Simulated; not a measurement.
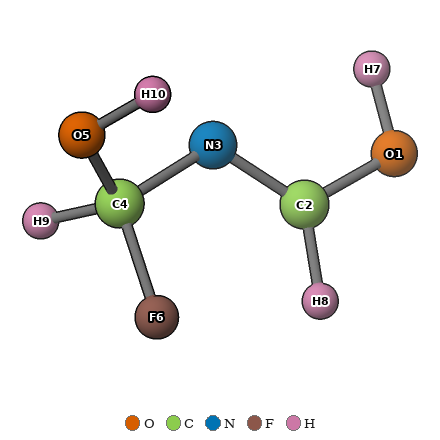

The system is C₂H₄FNO₂, SMILES OC=NC(O)F; the picture shows the reference structure. First axis: angle C2–N3–C4 (carried through 180). Second axis: change of the bonds N3–C2, N3–C4, all alike. Nothing is relaxed (all other coordinates rigid). Grid: 11 × 11 points. Points are written as (first, second). All energies are given in kcal/mol relative to the lowest grid point. These are results of RKS PBE-D4/def2-SVP, not measurements.

Its coordinates:

| atom | x (Å) | y (Å) | z (Å) |
| --- | --- | --- | --- |
| O | 0.5713 | -2.3670 | -0.3035 |
| C | 0.4676 | -1.1309 | 0.2003 |
| N | -0.3782 | -0.2851 | -0.2509 |
| C | -0.4452 | 1.0266 | 0.3154 |
| O | -0.5562 | 1.9849 | -0.6618 |
| F | 0.6844 | 1.2949 | 1.1245 |
| H | -0.1050 | -2.4256 | -1.0156 |
| H | 1.1883 | -0.9538 | 1.0234 |
| H | -1.3254 | 1.1278 | 0.9896 |
| H | -0.0184 | 1.6771 | -1.4183 |

Range: angle C2–N3–C4 (carried through 180) from 101.9 to 258.1°; change of the bonds N3–C2, N3–C4, all alike from −0.149 to 0.230 Å.

Q: What landscape does the calculation give?

A: The lowest grid point is at (117.5°, 0.003 Å). A higher local minimum lies near (242.5°, 0.003 Å) (11 kcal/mol above the lowest at that grid point). The highest grid point, (258.1°, −0.149 Å), lies 174 kcal/mol above the lowest. On the interpolated surface the easiest way out of the lowest well to the well at about (235°, 0.00 Å) passes a barrier of about 23 kcal/mol. Round the minimum the valley is somewhat tilted: raising the first coordinate shifts the best value of the second coordinate downwards (coupling k₁₂/√(k₁₁k₂₂) about 0.3).

```
second ↓, first →  101.9  117.5  133.1  148.7  164.4  180.0  195.6  211.3  226.9  242.5  258.1
            0.230     38     39     49     61     72     78     77     69     57     45     52
            0.192     30     29     38     50     60     66     65     58     46     36     48
            0.154     22     20     28     39     49     54     54     47     36     27     45
            0.116     17     12     19     29     39     44     44     37     27     20     44
            0.079     13      6     12     21     30     35     35     29     20     14     47
            0.041     12      2      6     15     23     28     28     23     14     11     53
            0.003     14      0      3     11     19     23     23     18     11     11     63
           −0.035     21      2      3     10     17     22     22     17     11     14     79
           −0.073     32      8      8     14     20     24     24     21     16     23    102
           −0.111     50     20     18     22     28     32     32     29     25     37    133
           −0.149     76     39     34     37     42     46     46     43     42     59    174
```

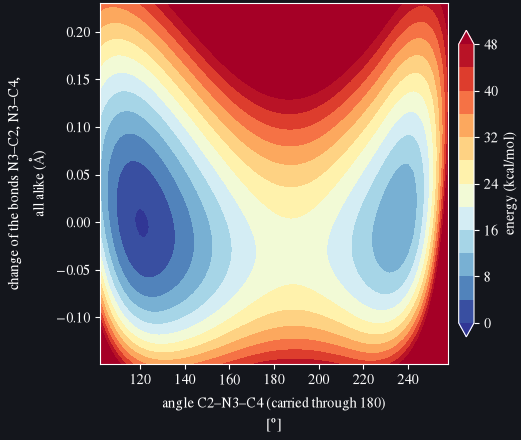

Drawn: filled contours, one colour for all values above the top of the scale. Between grid points the surface is interpolated.

Each point was launched as `dft run input.yaml --threads 1 --pin off --max-ram 2560MiB --backend cpu --events-out ev --progress --plain --runs-dir out`. The whole map (121 points run) took 9.5 min on 1 thread of Arm Neoverse V2 (shared host).
